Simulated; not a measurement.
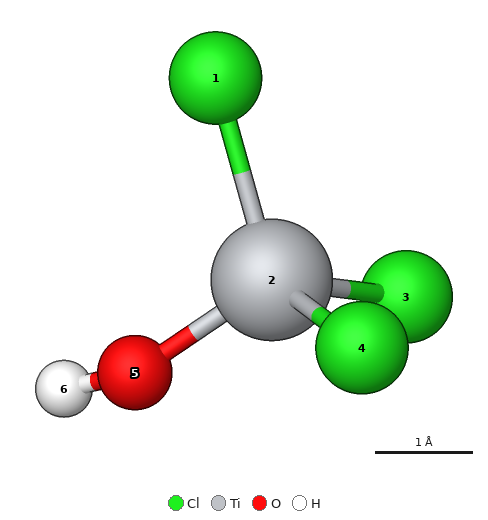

Fig. 1: The input geometry (ball-and-stick view, seen at a tilt; atoms are numbered from 1 in the order of the input). Sticks mark near contacts. Bond lengths as drawn: Cl–Ti 2.18 Å, H–O 0.96 Å and O–Ti 1.74 Å.

Run report: TiHCl₃O, single-point calculation

- system: TiHCl₃O, multiplicity 3, SMILES Cl[Ti](Cl)(Cl)O
- method: CCSD(T)/def2-SV(P), ROHF

The run did not end well. The geometry is that of the parent species in another charge or spin state. The geometry comes from this level: PBE0-D4/def2-TZVP.

Output:
```
Functional definition: HF
  name "HF"
  exchange = exact_x
  correlation = 0
998 factors; integrals over basis functions are off by at most 3.8e-4 eV
mean field evaluation 1: about -62621.8160 eV, gradient 5.2e1 eV
mean field evaluation 2: about -62621.9894 eV, gradient 5.2e1 eV
mean field evaluation 4: about -62633.8412 eV, gradient 2.3e1 eV
mean field evaluation 8: about -62635.8352 eV, gradient 1.4e0 eV
mean field evaluation 16: about -62635.9512 eV, gradient 3.0e-1 eV
mean field evaluation 32: about -62635.9807 eV, gradient 2.0e-2 eV
mean field evaluation 64: about -62635.9808 eV, gradient 4.6e-5 eV
mean field evaluation 96: about -62631.2367 eV, gradient 7.9e0 eV
mean field evaluation 128: about -62635.9807 eV, gradient 2.6e-2 eV
mean field evaluation 160: about -62635.9808 eV, gradient 6.9e-5 eV
mean field evaluation 192: about -62634.2411 eV, gradient 1.3e1 eV
mean field evaluation 224: about -62636.3548 eV, gradient 3.6e-1 eV
mean field evaluation 256: about -62636.1901 eV, gradient 6.7e-1 eV
mean field evaluation 288: about -62636.3537 eV, gradient 1.2e-6 eV
mean field evaluation 320: about -62631.2533 eV, gradient 4.1e1 eV
mean field evaluation 352: about -62634.1778 eV, gradient 3.7e0 eV
mean field evaluation 384: about -62635.9993 eV, gradient 2.3e0 eV
mean field evaluation 416: about -62630.8887 eV, gradient 3.0e1 eV
mean field evaluation 448: about -62634.1684 eV, gradient 1.9e1 eV
mean field evaluation 480: about -62635.7597 eV, gradient 3.1e-1 eV
mean field evaluation 512: about -62635.2300 eV, gradient 3.6e0 eV
mean field evaluation 544: about -62635.2515 eV, gradient 3.0e0 eV
mean field evaluation 576: about -62634.7788 eV, gradient 8.5e-4 eV
mean field evaluation 608: about -62634.2474 eV, gradient 1.1e1 eV
mean field evaluation 640: about -62635.9697 eV, gradient 1.6e0 eV
mean field evaluation 672: about -62635.3666 eV, gradient 8.9e-1 eV
mean field evaluation 704: about -62635.0142 eV, gradient 1.7e0 eV
mean field evaluation 736: about -62635.7576 eV, gradient 1.4e0 eV
mean field evaluation 768: about -62635.5845 eV, gradient 3.4e-1 eV
mean field evaluation 800: about -62635.9777 eV, gradient 1.3e-1 eV
mean field evaluation 832: about -62635.6615 eV, gradient 2.8e0 eV
mean field evaluation 864: about -62636.1263 eV, gradient 1.4e0 eV
mean field evaluation 896: about -62634.8011 eV, gradient 1.2e0 eV
mean field evaluation 928: about -62634.8912 eV, gradient 1.3e-3 eV
mean field evaluation 960: about -62634.3363 eV, gradient 1.0e1 eV
mean field evaluation 992: about -62634.6766 eV, gradient 2.5e-4 eV
mean field evaluation 1024: about -62634.6363 eV, gradient 8.0e-1 eV
mean field evaluation 1056: about -62635.2294 eV, gradient 2.0e0 eV
mean field evaluation 1088: about -62634.4740 eV, gradient 1.5e0 eV
mean field evaluation 1120: about -62633.1766 eV, gradient 2.6e1 eV
mean field evaluation 1152: about -62636.2458 eV, gradient 5.6e-1 eV
mean field evaluation 1184: about -62635.2229 eV, gradient 7.0e-1 eV
mean field evaluation 1216: about -62636.1356 eV, gradient 1.4e0 eV
mean field evaluation 1248: about -62636.1674 eV, gradient 2.4e-1 eV
mean field evaluation 1280: about -62635.8928 eV, gradient 5.2e-3 eV
mean field evaluation 1312: about -62634.6766 eV, gradient 2.5e-4 eV
mean field -62636.35701372 eV, -2301.8436638066 hartree, gradient 4.2e-6 eV, S^2 2.000000; 28 other end points of the search recorded, 0 dependent functions left out
mean field evaluation 1344: about -62636.4969 eV, gradient 2.5e-1 eV
mean field evaluation 1376: about -62636.4826 eV, gradient 1.6e0 eV
mean field evaluation 1408: about -62633.0017 eV, gradient 9.9e0 eV
mean field evaluation 1440: about -62636.2101 eV, gradient 3.3e-1 eV
mean field evaluation 1472: about -62636.4850 eV, gradient 2.0e-4 eV
mean field evaluation 1504: about -62629.1308 eV, gradient 3.2e1 eV
mean field evaluation 1536: about -62636.0063 eV, gradient 1.8e0 eV
mean field evaluation 1568: about -62636.4731 eV, gradient 8.3e-2 eV
mean field evaluation 1600: about -62636.5060 eV, gradient 1.4e-1 eV
mean field evaluation 1632: about -62633.0878 eV, gradient 9.6e0 eV
mean field evaluation 1664: about -62636.4992 eV, gradient 1.7e-1 eV
determinant -62636.35701372 eV, -2301.8436638066 hartree, with singles and doubles -62658.78892515 eV, -2302.6680213468 hartree
determinant -62636.35372546 eV, -2301.8435429652 hartree, with singles and doubles -62658.78665989 eV, -2302.6679380999 hartree
determinant -62636.33522847 eV, -2301.8428632134 hartree, with singles and doubles -62658.74352178 eV, -2302.6663528038 hartree
determinant -62636.25365300 eV, -2301.8398653703 hartree, with singles and doubles -62658.62333560 eV, -2302.6619360429 hartree
determinant -62636.20915303 eV, -2301.8382300265 hartree, with singles and doubles -62658.54696209 eV, -2302.6591293683 hartree
determinant -62636.07586684 eV, -2301.8333318493 hartree, with singles and doubles -62658.47628519 eV, -2302.6565320403 hartree
determinant -62635.98075976 eV, -2301.8298367284 hartree, with singles and doubles -62658.87323278 eV, -2302.6711195950 hartree
determinant -62635.89276374 eV, -2301.8266029345 hartree, with singles and doubles -62658.79235652 eV, -2302.6681474473 hartree
determinant -62635.75950429 eV, -2301.8217057401 hartree, with singles and doubles -62658.69712605 eV, -2302.6646477918 hartree
determinant -62635.69052700 eV, -2301.8191708714 hartree, with singles and doubles -62658.62461742 eV, -2302.6619831492 hartree
```

This output came from the following input.

Input file:
```yaml
crystal:
  periodic: [false, false, false]
  atoms:
    - {symbol: Cl, position_ang: [-1.629250, -0.831330, 1.360800]}
    - {symbol: Ti, position_ang: [-0.080580, -0.347470, -0.093680]}
    - {symbol: Cl, position_ang: [1.757320, -1.362960, 0.488070]}
    - {symbol: Cl, position_ang: [-0.693400, -0.978720, -2.087950]}
    - {symbol: O, position_ang: [0.191890, 1.375840, -0.087440]}
    - {symbol: H, position_ang: [0.454040, 2.144630, 0.420190]}
basis:
  gaussian: {orbitals: def2-SV_P_.json}
correlation: {method: ccsd_t}
accuracy: low
output: {orbitals: {seedname: orbitals}}
hamiltonian: {pseudopotentials: {relativity: none}}
magnetization: {spin_polarized: false, initial_magnetization: 2}
```

Command:
```bash
dft run run.yaml --threads 1 --pin off --max-ram 3480MiB --events-out events.jsonl --progress --plain --runs-dir runs
```

Outcome:

```csv
quantity,value
outcome,stopped at the time limit
hardware,"1 thread of Arm Neoverse V2, 24 GiB of memory available, shared host"
wall time,5.9 min
peak memory,0.8 GiB
```

What went wrong:

The run was cut off by its time limit, so the output is incomplete. The input asks for low accuracy.
